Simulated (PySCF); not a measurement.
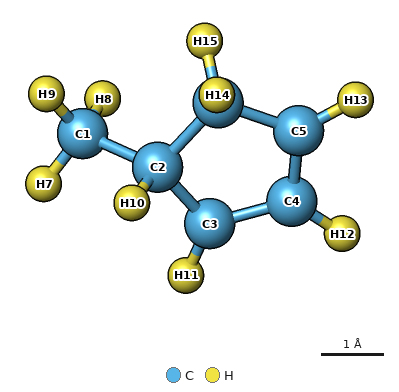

Starting structure of C$_{6}$H$_{9}$ (charge +1). The picture is a ball-and-stick view, seen at a tilt.

The start comes from GFN2-xTB.

All numbers below come from PBE0-D3(BJ)/def2-SVP geometry optimisation, gas phase in PySCF.

```xyz
15

C     1.8708    0.0910   -0.1291
C     0.4520    0.1961    0.4582
C    -0.3915    1.2212   -0.1565
C    -1.6235    0.7119   -0.5220
C    -1.6605   -0.6345   -0.2088
C    -0.4026   -1.0712    0.3805
H     2.3939    1.0373   -0.0295
H     1.8234   -0.1697   -1.1828
H     2.4348   -0.6706    0.4008
H     0.5913    0.4878    1.5115
H    -0.0698    2.2399   -0.3051
H    -2.4222    1.2710   -0.9774
H    -2.5050   -1.2868   -0.3671
H    -0.5616   -1.5696    1.3442
H     0.0661   -1.8457   -0.2388
```

**What does the optimiser find from here?**

H8 moves most after the best rigid fit: 0.032 Å. Largest moves by element: H 0.032 Å, C 0.017 Å. Some distances before and after: C3–H11 1.079 → 1.096 Å, C4–H12 1.076 → 1.091 Å, C1–H7 1.086 → 1.099 Å, C2–H10 1.102 → 1.114 Å. The energy falls by 0.045 eV in 4 geometry steps. Largest force component: 0.68 eV/Å at the start, 0.012 eV/Å at the end. The run took roughly 30 core-seconds on a shared host.

The structure at the end:

```xyz
15

C     1.8819    0.0955   -0.1314
C     0.4649    0.1861    0.4548
C    -0.3913    1.2113   -0.1591
C    -1.6366    0.7186   -0.5297
C    -1.6623   -0.6313   -0.2032
C    -0.3967   -1.0747    0.3837
H     2.4106    1.0530   -0.0292
H     1.8517   -0.1779   -1.1959
H     2.4553   -0.6684    0.4107
H     0.5757    0.5013    1.5173
H    -0.0707    2.2506   -0.2963
H    -2.4474    1.2873   -0.9869
H    -2.5239   -1.2909   -0.3575
H    -0.5656   -1.5853    1.3520
H     0.0500   -1.8671   -0.2512
```
